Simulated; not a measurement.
# PtF2: what a guessed cell relaxes into, part 2 of 3

Aim: relax a trial structure of PtF2 and see where it ends.

DFT PBE, scalar-relativistic, plane waves, PAW.

## Step 4: Rough relaxation on the coarse mesh

Edit input.yaml of step 3 so:

```diff
@@ -25 +25,6 @@
   spin_polarized: true
+relax:
+  adjacent_minimum: "off"
+  f_tol: 0.04
+  max_steps: 70
+  cell: { stress_tol: 0.4 }
```

Started as:

```console
> dft run input.yaml --threads 1 --pin off --max-ram 2560MiB --backend cpu --events-out ev --progress --plain --runs-dir out
```

The program printed:

```text
Warning: RAYON_NUM_THREADS=1 ignored (pool sized by the plan → 1); use --threads N
Engine: dft, aarch64-unknown-linux-gnu
[... 4 set-up lines as earlier in the session ...]
  parameter kappa = 0.804
  parameter beta = 0.06672455060314922
  exchange = pbe_x(kappa = kappa, mu = beta*pi^2/3)
  correlation = pbe_c(beta = beta)
Crystal: 3 atoms, lattice volume = 35.397 Å³
Basis set: ecut = 420 eV, 701 PW (Γ), exchange–correlation on 50×50×50 points (8 copies of the dense FFT grid, shifted against one another)
Bands: 21, of which v1, the nominal top of the filled ones, is band 16 counted from 1 (15 counted from 0)
[... 2 set-up lines as earlier in the session ...]
Magnetic group: BNS 225.116 (UNI 1618), of the structure as read, at distance tolerance 3.3e-5 Å
k-points: 16 of 216
Non-local potential: Pt, projectors of the file, l = 0: 3, l = 1: 2, l = 2: 2, l = 3: 1
Non-local potential: F, projectors of the file, l = 0: 2, l = 1: 2, l = 2: 1
PAW form: soft (Blöchl's): semilocal exchange-correlation on the pseudo side does not see the compensation charge
PAW one-centre angular grid: Pt, 590 points (default); XC on 64 Gauss nodes
PAW one-centre angular grid: F, 110 points (default); XC on 64 Gauss nodes
Initial density: superposition of atomic densities (chi_scale 0.1, normalization cell, long waves kept (reshape's long-wave potential 0.00 eV rms))
Starting moments: Σ|m| = 1 μB on 1 of 3 sites
Initial wavefunctions: pseudopotential atomic-orbital guess
Functional: x = pbe(κ = 0.804, μ = 0.2195149727645171), c = pbe(β = 0.06672455060314922)
SCF iter   1: F=—  HF=-14138.152487 eV  |F-HF|=—  |Δ(HF+E_count)|=         —  Δρ=1.36e-1 (↑7.55e-2 ↓1.36e-1)  dr2=1.57e1  dr2_m=3.45e-1  M=0.809 μB ∫|m|=0.809 μB  β_m=0.30  ethr=3.10e-3  ⟨swp⟩=5.0  Hψ=2743  notcnv=0
preconditioner: auto → Kerker (q_TF=auto, 2.683 Å⁻¹)  [metal: Δε(μ)=0.069 eV  Ē_g=14.811 eV  σ=0.100 eV  W_gap=0.36  n_scr=14 (ndim 8)  ℏωp=30.6 eV  f_vac=0.064  D(μ)=4.83/eV (n_scr^D=64)]
spin=Collinear: Kerker preconditioning applied to the charge; magnetization (m = ρ↑ − ρ↓) channel mixes plain (no charge-response kernel on spin).
SCF iter   2: F=—  HF=-14135.307549 eV  |F-HF|=—  |Δ(HF+E_count)|=    2.84e0  Δρ=4.90e-2 (↑2.35e-2 ↓4.90e-2)  dr2=2.03e0  dr2_m=9.27e-2  M=0.953 μB ∫|m|=0.953 μB  β_m=0.30  ethr=3.10e-3  ⟨swp⟩=2.5  Hψ=1485  notcnv=0  defer=10
SCF iter   3: F=—  HF=-14134.920292 eV  |F-HF|=—  |Δ(HF+E_count)|=   3.87e-1  Δρ=2.00e-2 (↑1.98e-2 ↓2.00e-2)  dr2=2.45e-1  dr2_m=4.95e-2  M=1.089 μB ∫|m|=1.090 μB  β_m=1.00  ethr=3.10e-3  ⟨swp⟩=2.2  Hψ=1166  notcnv=0  defer=16
SCF iter   4: F=—  HF=-14134.954019 eV  |F-HF|=—  |Δ(HF+E_count)|=   3.37e-2  Δρ=1.27e-2 (↑9.09e-3 ↓1.27e-2)  dr2=5.30e-2  dr2_m=2.26e-2  M=1.314 μB ∫|m|=1.316 μB  β_m=1.00  ethr=7.65e-4  ⟨swp⟩=2.3  Hψ=1531  notcnv=0  defer=11
SCF iter   5: F=—  HF=-14134.957712 eV  |F-HF|=—  |Δ(HF+E_count)|=   3.69e-3  Δρ=5.41e-3 (↑4.24e-3 ↓5.41e-3)  dr2=9.17e-3  dr2_m=4.13e-3  M=1.409 μB ∫|m|=1.413 μB  β_m=1.00  ethr=1.66e-4  ⟨swp⟩=2.2  Hψ=1070  notcnv=0  defer=11
SCF iter   6: F=—  HF=-14134.966775 eV  |F-HF|=—  |Δ(HF+E_count)|=   9.06e-3  Δρ=3.25e-3 (↑2.92e-3 ↓3.25e-3)  dr2=4.56e-3  dr2_m=1.64e-3  M=1.468 μB ∫|m|=1.473 μB  β_m=0.30  ethr=2.87e-5  ⟨swp⟩=2.2  Hψ=1357  notcnv=0  defer=11
Mixer restart at iter 6: flushing history
spin-set hold released at iteration 6 (site moments contracting): the magnetisation degrees of freedom join the quasi-Newton model from the next iteration; the mixer history was flushed
SCF iter   7: F=—  HF=-14134.971840 eV  |F-HF|=—  |Δ(HF+E_count)|=   5.06e-3  Δρ=3.05e-3 (↑3.05e-3 ↓2.83e-3)  dr2=1.37e-3  dr2_m=2.51e-3  M=1.501 μB ∫|m|=1.507 μB  β_m=0.65  ethr=1.42e-5  ⟨swp⟩=1.2  Hψ=718  notcnv=0  defer=11
SCF iter   8: F=—  HF=-14134.980417 eV  |F-HF|=—  |Δ(HF+E_count)|=   8.58e-3  Δρ=3.46e-3 (↑3.46e-3 ↓3.43e-3)  dr2=3.72e-4  dr2_m=3.78e-3  M=1.602 μB ∫|m|=1.609 μB  β_m=0.54  ethr=4.28e-6  ⟨swp⟩=2.0  Hψ=955  notcnv=0  defer=11
SCF iter   9: F=—  HF=-14134.984504 eV  |F-HF|=—  |Δ(HF+E_count)|=   4.09e-3  Δρ=3.12e-3 (↑3.12e-3 ↓3.03e-3)  dr2=3.06e-4  dr2_m=3.02e-3  M=1.703 μB ∫|m|=1.711 μB  β_m=0.18  ethr=1.16e-6  ⟨swp⟩=2.0  Hψ=1148  notcnv=0  defer=11
SCF iter  10: F=—  HF=-14134.986509 eV  |F-HF|=—  |Δ(HF+E_count)|=   2.01e-3  Δρ=1.81e-3 (↑1.81e-3 ↓1.80e-3)  dr2=7.22e-5  dr2_m=1.03e-3  M=1.769 μB ∫|m|=1.777 μB  β_m=0.74  ethr=9.57e-7  ⟨swp⟩=2.0  Hψ=1165  notcnv=0  defer=11
SCF iter  11: F=—  HF=-14134.988306 eV  |F-HF|=—  |Δ(HF+E_count)|=   1.80e-3  Δρ=1.02e-3 (↑1.02e-3 ↓1.00e-3)  dr2=1.30e-5  dr2_m=3.30e-4  M=1.893 μB ∫|m|=1.903 μB  β_m=0.77  ethr=2.26e-7  ⟨swp⟩=3.0  Hψ=1399  notcnv=0  defer=11
SCF iter  12: F=—  HF=-14134.988570 eV  |F-HF|=—  |Δ(HF+E_count)|=   2.65e-4  Δρ=3.90e-5 (↑3.89e-5 ↓3.90e-5)  dr2=6.99e-7  dr2_m=2.70e-7  M=1.863 μB ∫|m|=1.873 μB  β_m=0.88  ethr=4.06e-8  ⟨swp⟩=3.0  Hψ=1327  notcnv=0  defer=11
SCF iter  13: F=—  HF=-14134.988451 eV  |F-HF|=—  |Δ(HF+E_count)|=   1.19e-4  Δρ=3.68e-5 (↑3.68e-5 ↓3.31e-5)  dr2=9.37e-8  dr2_m=3.59e-7  M=1.865 μB ∫|m|=1.875 μB  β_m=0.94  ethr=3.13e-10  ⟨swp⟩=5.3  Hψ=3347  notcnv=0
iter 14 did not close the SCF: its close was put off for a magnetic moment that had not settled (scf_convergence_deferred on its scf_iter line)
SCF iter  14: F=-14134.988451 eV  HF=-14134.988451 eV  |F-HF|=2.69e-8  |Δ(HF+E_count)|=   2.56e-7  Δρ=1.51e-5 (↑1.40e-5 ↓1.51e-5)  dr2=1.35e-8  dr2_m=6.28e-8  M=1.864 μB ∫|m|=1.874 μB  β_m=0.95  ethr=2.93e-10  ⟨swp⟩=4.1  Hψ=2069  notcnv=0
iter 15 did not close the SCF: its close was put off for a magnetic moment that had not settled (scf_convergence_deferred on its scf_iter line)
SCF iter  15: F=-14134.988451 eV  HF=-14134.988451 eV  |F-HF|=2.16e-9  |Δ(HF+E_count)|=   5.51e-8  Δρ=3.98e-6 (↑3.66e-6 ↓3.98e-6)  dr2=5.22e-10  dr2_m=4.46e-9  M=1.864 μB ∫|m|=1.874 μB  β_m=0.96  ethr=4.21e-11  ⟨swp⟩=1.7  Hψ=2243  notcnv=0
SCF iter  16: F=-14134.988451 eV  HF=-14134.988451 eV  |F-HF|=1.00e-10  |Δ(HF+E_count)|=   4.07e-9  Δρ=7.87e-7 (↑6.61e-7 ↓7.87e-7)  dr2=3.18e-11  dr2_m=1.55e-10  M=1.864 μB ∫|m|=1.874 μB  ethr=1.63e-12  ⟨swp⟩=1.0  Hψ=1980  notcnv=0
SCF 1 converged in 16 iterations: F = -14134.988451 eV  dr2 = 3.18e-11
relax step   1: F+E_penalty+E_count = -14134.98845137 eV  Δ(F+E_penalty+E_count) = +0.000e0 eV  max|allowed force component| = 1.079e-17 eV/Å  Δτ_max = 0.0000 Å  P = +23.510 GPa  Ω = 35.397 Å³  (16 SCF iters, dr2 threshold 1.00e-7 eV, accepted)
Crystal: 3 atoms, lattice volume = 40.648 Å³
Basis set: ecut = 420 eV, 821 PW (Γ), exchange–correlation on 50×50×50 points (8 copies of the dense FFT grid, shifted against one another)
Initial density: handed on by an earlier stage of this run
Starting moments: Σ|m| = 1 μB on 1 of 3 sites; this step starts from the density that it was given
Initial wavefunctions: those handed on with the density
iter 1 solved again at ethr=6.76e-4 eV; its pass at ethr=3.10e-3 eV (dr2=2.16e-1 eV) is discarded
SCF iter   1: F=—  HF=-14135.360854 eV  |F-HF|=—  |Δ(HF+E_count)|=         —  Δρ=1.49e-2 (↑4.14e-3 ↓1.49e-2)  dr2=2.11e-1  dr2_m=1.50e-2  M=2.009 μB ∫|m|=2.027 μB  β_m=0.30  ethr=6.76e-4  ⟨swp⟩=1.0  Hψ=3582  notcnv=0
preconditioner: auto → none  [insulator: Δε(μ)=0.126 eV  Ē_g=14.100 eV  σ=0.100 eV  W_gap=0.61  n_scr=14 (ndim 8)  ℏωp=28.5 eV  f_vac=0.120  D(μ)=1.39/eV (n_scr^D=14)  ε∞_Penn≈5.1]
SCF iter   2: F=—  HF=-14135.310877 eV  |F-HF|=—  |Δ(HF+E_count)|=   5.00e-2  Δρ=6.24e-3 (↑6.24e-3 ↓6.23e-3)  dr2=2.00e-2  dr2_m=3.06e-3  M=2.006 μB ∫|m|=2.022 μB  β_m=0.30  ethr=6.58e-4  ⟨swp⟩=2.0  Hψ=968  notcnv=0
SCF iter   3: F=—  HF=-14135.307294 eV  |F-HF|=—  |Δ(HF+E_count)|=   3.58e-3  Δρ=3.41e-3 (↑3.12e-3 ↓3.41e-3)  dr2=4.49e-3  dr2_m=2.00e-3  M=2.007 μB ∫|m|=2.023 μB  β_m=0.42  ethr=6.24e-5  ⟨swp⟩=2.4  Hψ=1221  notcnv=0
SCF iter   4: F=—  HF=-14135.307306 eV  |F-HF|=—  |Δ(HF+E_count)|=   1.18e-5  Δρ=1.91e-3 (↑1.58e-3 ↓1.91e-3)  dr2=1.36e-3  dr2_m=4.91e-4  M=2.007 μB ∫|m|=2.022 μB  β_m=0.46  ethr=1.40e-5  ⟨swp⟩=1.0  Hψ=654  notcnv=0
SCF iter   5: F=—  HF=-14135.307295 eV  |F-HF|=—  |Δ(HF+E_count)|=   1.09e-5  Δρ=5.10e-4 (↑3.71e-4 ↓5.10e-4)  dr2=5.91e-5  dr2_m=4.30e-5  M=2.007 μB ∫|m|=2.022 μB  β_m=0.73  ethr=4.26e-6  ⟨swp⟩=2.1  Hψ=985  notcnv=0
SCF iter   6: F=—  HF=-14135.307325 eV  |F-HF|=—  |Δ(HF+E_count)|=   2.97e-5  Δρ=5.00e-5 (↑2.98e-5 ↓5.00e-5)  dr2=5.91e-7  dr2_m=4.61e-7  M=2.007 μB ∫|m|=2.022 μB  β_m=0.85  ethr=1.85e-7  ⟨swp⟩=2.0  Hψ=1037  notcnv=0
iter 7 did not close the SCF: its close was put off for a magnetic moment that had not settled (scf_convergence_deferred on its scf_iter line)
SCF iter   7: F=-14135.307325 eV  HF=-14135.307325 eV  |F-HF|=6.44e-9  |Δ(HF+E_count)|=   4.45e-7  Δρ=9.48e-6 (↑2.90e-6 ↓9.48e-6)  dr2=1.47e-8  dr2_m=1.33e-8  M=2.007 μB ∫|m|=2.022 μB  β_m=0.93  ethr=9.37e-10  ⟨swp⟩=6.2  Hψ=2817  notcnv=0
SCF iter   8: F=-14135.307325 eV  HF=-14135.307325 eV  |F-HF|=1.11e-10  |Δ(HF+E_count)|=   3.76e-9  Δρ=9.21e-7 (↑5.84e-7 ↓9.21e-7)  dr2=1.79e-10  dr2_m=1.46e-10  M=2.007 μB ∫|m|=2.022 μB  ethr=4.58e-11  ⟨swp⟩=1.2  Hψ=1772  notcnv=0
SCF 2 converged in 8 iterations: F = -14135.307325 eV  dr2 = 1.79e-10
relax step   2: F+E_penalty+E_count = -14135.30732544 eV  Δ(F+E_penalty+E_count) = -3.189e-1 eV  max|allowed force component| = 5.252e-18 eV/Å  Δτ_max = 0.0000 Å  P = -0.441 GPa  Ω = 40.648 Å³  energy of the carried Pulay correction = -2.213e-2 eV  (8 SCF iters, dr2 threshold 3.00e-7 eV, accepted)
Crystal: 3 atoms, lattice volume = 40.538 Å³
iter 1 solved again at ethr=3.15e-7 eV; its pass at ethr=3.10e-3 eV (dr2=1.01e-4 eV) is discarded
SCF iter   1: F=—  HF=-14135.307950 eV  |F-HF|=—  |Δ(HF+E_count)|=         —  Δρ=2.65e-4 (↑1.28e-4 ↓2.65e-4)  dr2=7.47e-5  dr2_m=5.05e-6  M=2.006 μB ∫|m|=2.021 μB  β_m=0.30  ethr=3.15e-7  ⟨swp⟩=2.2  Hψ=3259  notcnv=0
preconditioner: auto → none  [insulator: Δε(μ)=0.148 eV  Ē_g=14.058 eV  σ=0.100 eV  W_gap=0.71  n_scr=14 (ndim 8)  ℏωp=28.6 eV  f_vac=0.109  D(μ)=1.36/eV (n_scr^D=14)  ε∞_Penn≈5.1]
SCF iter   2: F=—  HF=-14135.307934 eV  |F-HF|=—  |Δ(HF+E_count)|=   1.65e-5  Δρ=1.36e-4 (↑1.36e-4 ↓1.09e-4)  dr2=7.26e-6  dr2_m=1.26e-6  M=2.006 μB ∫|m|=2.021 μB  β_m=0.29  ethr=2.34e-7  ⟨swp⟩=2.0  Hψ=807  notcnv=0
SCF iter   3: F=—  HF=-14135.307933 eV  |F-HF|=—  |Δ(HF+E_count)|=   9.70e-7  Δρ=7.11e-5 (↑7.11e-5 ↓5.85e-5)  dr2=1.47e-6  dr2_m=7.56e-7  M=2.006 μB ∫|m|=2.021 μB  β_m=0.43  ethr=2.27e-8  ⟨swp⟩=2.3  Hψ=944  notcnv=0
iter 4 did not close the SCF: its close was put off for a magnetic moment that had not settled (scf_convergence_deferred on its scf_iter line)
SCF iter   4: F=-14135.307933 eV  HF=-14135.307933 eV  |F-HF|=1.18e-7  |Δ(HF+E_count)|=   3.44e-7  Δρ=2.59e-5 (↑2.59e-5 ↓2.35e-5)  dr2=1.40e-7  dr2_m=1.28e-7  M=2.006 μB ∫|m|=2.022 μB  β_m=0.50  ethr=9.37e-10  ⟨swp⟩=5.0  Hψ=2693  notcnv=0
SCF iter   5: F=-14135.307933 eV  HF=-14135.307933 eV  |F-HF|=1.28e-8  |Δ(HF+E_count)|=   1.58e-7  Δρ=6.34e-6 (↑4.09e-6 ↓6.34e-6)  dr2=3.33e-9  dr2_m=8.68e-9  M=2.007 μB ∫|m|=2.022 μB  ethr=4.37e-10  ⟨swp⟩=2.0  Hψ=2217  notcnv=0
SCF 3 converged in 5 iterations: F = -14135.307933 eV  dr2 = 3.33e-9
relax step   3: F+E_penalty+E_count = -14135.30793348 eV  Δ(F+E_penalty+E_count) = -6.080e-4 eV  max|allowed force component| = 6.939e-18 eV/Å  Δτ_max = 0.0000 Å  P = -0.061 GPa  Ω = 40.538 Å³  energy of the carried Pulay correction = -2.170e-2 eV  (5 SCF iters, dr2 threshold 3.00e-7 eV, accepted)
[... 11 lines left out ...]
relax step   4: F+E_penalty+E_count = -14135.35985989 eV  Δ(F+E_penalty+E_count) = -5.193e-2 eV  max|allowed force component| = 9.252e-18 eV/Å  Δτ_max = 0.0000 Å  P = +2.059 GPa  Ω = 40.538 Å³  stress off target by 2.06e0 GPa  SCF on the basis re-selected at this cell (its energy is not comparable with the rows above)  (6 SCF iters)
[... 12 lines left out ...]
relax step   5: F+E_penalty+E_count = -14135.36194428 eV  Δ(F+E_penalty+E_count) = -2.084e-3 eV  max|allowed force component| = 1.113e-17 eV/Å  Δτ_max = 0.0000 Å  P = +0.381 GPa  Ω = 41.139 Å³  energy of the carried Pulay correction = -2.449e-3 eV  (6 SCF iters, dr2 threshold 3.00e-7 eV, accepted)
[... 8 lines left out ...]
relax step   6: F+E_penalty+E_count = -14135.36393397 eV  Δ(F+E_penalty+E_count) = -1.990e-3 eV  max|allowed force component| = 6.939e-18 eV/Å  Δτ_max = 0.0000 Å  P = +0.405 GPa  Ω = 41.139 Å³  stress off target by 4.05e-1 GPa  SCF on the basis re-selected at this cell (its energy is not comparable with the rows above)  (5 SCF iters)
[... 14 lines left out ...]
relax step   7: F+E_penalty+E_count = -14135.36352793 eV  Δ(F+E_penalty+E_count) = +4.060e-4 eV  max|allowed force component| = 1.171e-17 eV/Å  Δτ_max = 0.0000 Å  P = +0.005 GPa  Ω = 41.290 Å³  energy of the carried Pulay correction = -5.983e-4 eV  (6 SCF iters, dr2 threshold 3.00e-7 eV, accepted)
iter 1 solved again at ethr=4.05e-8 eV; its pass at ethr=3.10e-3 eV (dr2=1.29e-5 eV) is discarded
SCF iter   1: F=—  HF=-14135.364120 eV  |F-HF|=—  |Δ(HF+E_count)|=         —  Δρ=2.42e-5 (↑2.42e-5 ↓1.91e-5)  dr2=1.01e-7  dr2_m=3.54e-9  M=2.008 μB ∫|m|=2.024 μB  β_m=0.30  ethr=4.05e-8  ⟨swp⟩=3.0  Hψ=4607  notcnv=0
preconditioner: auto → none  [insulator: Δε(μ)=0.149 eV  Ē_g=13.908 eV  σ=0.100 eV  W_gap=0.71  n_scr=14 (ndim 8)  ℏωp=28.3 eV  f_vac=0.111  D(μ)=1.37/eV (n_scr^D=14)  ε∞_Penn≈5.1]
SCF iter   2: F=—  HF=-14135.364126 eV  |F-HF|=—  |Δ(HF+E_count)|=   5.13e-6  Δρ=1.50e-5 (↑1.50e-5 ↓1.17e-5)  dr2=3.70e-8  dr2_m=2.53e-9  M=2.008 μB ∫|m|=2.024 μB  β_m=0.43  ethr=3.15e-10  ⟨swp⟩=2.5  Hψ=1145  notcnv=0
SCF iter   3: F=—  HF=-14135.364127 eV  |F-HF|=—  |Δ(HF+E_count)|=   1.01e-6  Δρ=7.39e-6 (↑7.39e-6 ↓6.26e-6)  dr2=1.53e-8  dr2_m=4.51e-10  M=2.008 μB ∫|m|=2.024 μB  β_m=0.44  ethr=1.16e-10  ⟨swp⟩=2.4  Hψ=922  notcnv=0
SCF iter   4: F=-14135.364127 eV  HF=-14135.364127 eV  |F-HF|=7.95e-9  |Δ(HF+E_count)|=   2.58e-7  Δρ=1.17e-6 (↑1.17e-6 ↓1.04e-6)  dr2=4.52e-10  dr2_m=2.10e-11  M=2.008 μB ∫|m|=2.024 μB  ethr=6.00e-12  ⟨swp⟩=2.5  Hψ=2410  notcnv=0
SCF 8 converged in 4 iterations: F = -14135.364127 eV  dr2 = 4.52e-10
relax step   8: F+E_penalty+E_count = -14135.36412688 eV  Δ(F+E_penalty+E_count) = -5.989e-4 eV  max|allowed force component| = 1.426e-17 eV/Å  Δτ_max = 0.0000 Å  P = +0.010 GPa  Ω = 41.290 Å³  stress off target by 1.00e-2 GPa  SCF on the basis re-selected at this cell (its energy is not comparable with the rows above)  (4 SCF iters)
basis re-selected at this cell: Δ(F+E_penalty+E_count) = -5.989e-4 eV, ΔP = +0.005 GPa vs the last step (what re-selecting the basis moved, of the pressure what is left beyond the Pulay correction that the steps carried, after the strain that the cell walked since its last selection, with what the two solves' SCF thresholds leave and, on support functions, any second-order correction that the steps lacked; it is no measure of the basis error at this ecutwfc). This SCF's stress stands 1.00e-2 GPa from its target on what of the cell is left free (relax.cell.stress_tol is 4.00e-1 GPa) and its largest allowed force component is 1.43e-17 eV/Å (relax.f_tol is 4.00e-2 eV/Å): within both
SCF converged after 4 iterations
Magnetization: 2.0079 μB (17.0040 up, 14.9960 down)
Absolute magnetization: 2.0236 μB (∫|ρ↑−ρ↓|, with the PAW one-centre terms)
Spin contamination: 0.0016 ħ² per cell (⟨S²⟩ above its minimum at these occupations)
Per-site moments (μB) at R_I (Å): [(1.369615616713699, 0.9799978421114213), (0.2295261845057126, 0.9799978421114214), (0.2295261845057128, 0.9799978421114213)]
Free energy (F): -14135.364127 eV
Harris-Foulkes:  -14135.364127 eV  (|F-HF|=7.95e-9)
Internal energy: -14135.357266 eV  (E = F + TS)
E sigma→0 (E₀):  -14135.360696 eV
Entropy (-TS):   -0.006861 eV (-2.287 meV/atom)
Fermi energy:    9.185131 eV
--- Per-component energies (eV) ---
  E_band       = -379.672279
  E_kinetic    = 1043.214237
  E_local      = -3245.045901  (includes V_loc(G=0)·N_el)
  E_nonlocal   = 351.934044
  E_hartree    = 1194.585403
  E_xc         = -415.756748
  E_vxc        = -499.745071  (∫ρ·V_xc dr)
  E_paw        = -9854.781310  (= ΣΔE_a)
  E_vpaw       = -419.204820  (= ΣTr[D̂ρ^β])
  E_aug_tail   = 0.004258  (compensation charges beyond the density's cutoff)
  E_ewald      = -3209.511249
  E_smearing   = -0.006861  (= −TS)
  E_closure    = -0.000000  (closes the sum)
  Σ components = -14135.364127   (vs F -14135.364127, Δ=0.00e0)
--- Forces (eV/Å), atoms counted from 1 ---
  atom   1  Pt    -0.00000000    -0.00000000     0.00000000
  atom   2  F      0.00000000    -0.00000000    -0.00000000
  atom   3  F     -0.00000000     0.00000000     0.00000000
  max |Σ_I F_I| component: 1.27e-17 eV/Å
--- Stress (GPa, compression-positive) ---
        0.010005       0.000000       0.000000
        0.000000       0.010005       0.000000
        0.000000       0.000000       0.010005
  P = ⅓ Tr σ = 0.0100 GPa (0.100 kbar)
--- Band table (eV; the first three rows and the last of 32) ---
  k-point 0 ↑: bands = ["-88.9097", "-43.2620", "-43.2620", "-43.2620", "-14.7504", "-13.8394", "2.3848", "2.3848", "2.3848", "4.9448", "4.9448", "4.9448", "7.0669", "7.0669", "9.0546", "9.0546", "9.0546", "9.0631", "19.9496", "19.9496", "19.9496"]
  k-point 1 ↑: bands = ["-88.9097", "-43.2638", "-43.2622", "-43.2622", "-14.6724", "-13.9018", "2.5226", "2.5226", "2.6896", "4.3874", "4.7364", "4.7364", "7.1826", "7.1826", "8.6255", "8.9481", "8.9481", "10.0046", "18.4436", "20.3456", "20.3456"]
  k-point 2 ↑: bands = ["-88.9096", "-43.2677", "-43.2628", "-43.2628", "-14.4834", "-14.0558", "2.8294", "2.8294", "3.3695", "3.6338", "4.3911", "4.3911", "7.2343", "7.2343", "7.6853", "8.8103", "8.8103", "11.7934", "16.6098", "21.2075", "21.2075"]
  k-point 15 ↓: bands = ["-88.0780", "-42.2396", "-42.2370", "-42.2356", "-13.8739", "-13.7767", "2.4476", "3.2527", "3.9583", "4.5500", "4.8796", "5.6662", "7.9797", "8.0726", "8.5484", "9.0839", "9.5091", "14.4079", "17.8092", "18.8000", "19.9637"]
--- Relaxed structure (5 steps of the walk, 5 accepted, 3 SCFs on fresh bases) ---
  F+E_penalty+E_count = -14135.36412688 eV   max|allowed force component| = 1.426e-17 eV/Å   (the final SCF, on the basis selected at the relaxed cell)
  cell:  # Å, volume = 41.2897 Å³
    - [4.325493164782225e-33, 2.7432825112643955, 2.7432825112643955]
    - [2.7432825112643955, -9.999667614377134e-34, 2.7432825112643955]
    - [2.7432825112643955, 2.7432825112643955, -5.668601386596343e-34]
  atoms:
    - { symbol: Pt, position: [-6.020356884596621e-33, 6.270557720889238e-33, 1.4303130433560043e-33] }
    - { symbol: F, position: [0.24999999999999997, 0.24999999999999997, 0.24999999999999997] }
    - { symbol: F, position: [0.7499999999999998, 0.7499999999999998, 0.7499999999999998] }
--- Löwdin populations: 3 sites ---
  site symbol       q [e]    m [muB]
     0     Pt     16.8905     1.5205
     1      F      7.5036     0.2387
     2      F      7.5036     0.2387
  spilling = 0.003197 (of n_electrons = 32.000000)
```

Run time: 16 s. Hardware: 1 thread of Arm Neoverse V1, shared host; peak memory 0.3 GiB.

The steps of the relaxation:

| step | energy from step 1 (eV/cell) | largest force component (eV/Å) | pressure (GPa) | volume (Å³) |
| --- | --- | --- | --- | --- |
| 1 | 0.0000 | 0.0000 | 23.51 | 35.40 |
| 2 | -0.3189 | 0.0000 | -0.44 | 40.65 |
| 3 | -0.3195 | 0.0000 | -0.06 | 40.54 |
| 4 | -0.3714 | 0.0000 | 2.06 | 40.54 |
| 5 | -0.3735 | 0.0000 | 0.38 | 41.14 |
| 6 | -0.3755 | 0.0000 | 0.40 | 41.14 |
| 7 | -0.3751 | 0.0000 | 0.00 | 41.29 |
| 8 | -0.3757 | 0.0000 | 0.01 | 41.29 |

Step 1 is the start. Steps 4, 6, 8 each repeat the geometry before them on a plane-wave basis chosen anew, so the energy can jump there without any move.

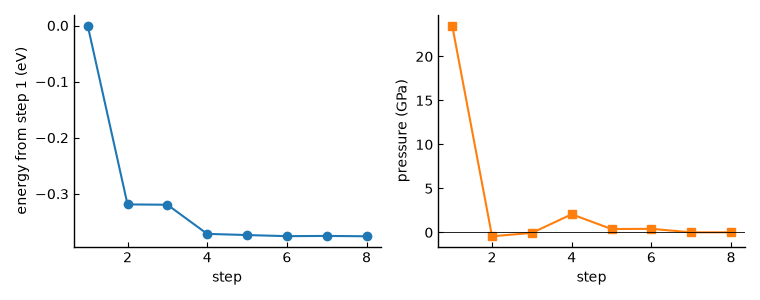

Energy and pressure along the relaxation.

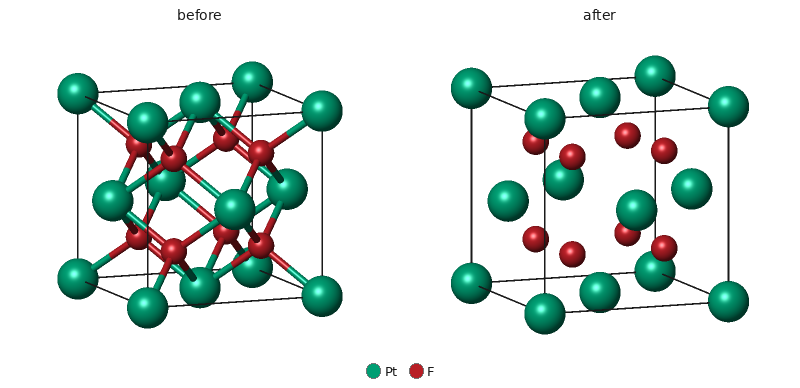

The structure before (left) and after (right) the relaxation, drawn at the same scale.

Lengths and angles in the start's conventional setting:

|  | before | after | change |
| --- | --- | --- | --- |
| a (Å) | 5.212 | 5.487 | +5.3 % |
| b (Å) | 5.212 | 5.487 | +5.3 % |
| c (Å) | 5.212 | 5.487 | +5.3 % |
| volume (Å³/atom) | 11.80 | 13.76 | +16.6 % |
| shortest distance (Å) | 2.257 | 2.376 | +5.3 % |
| space group (0.01 Å) | Fm-3m | Fm-3m | same |

The run keeps the 48 symmetry operations of the start, so it could not have lowered the symmetry.

By site:

```
atom  moment in the atom's sphere (μB)  Löwdin electrons
 Pt1                              1.37             16.89
  F2                              0.23              7.50
  F3                              0.23              7.50
```

(Part 2 of 3 ends here.)
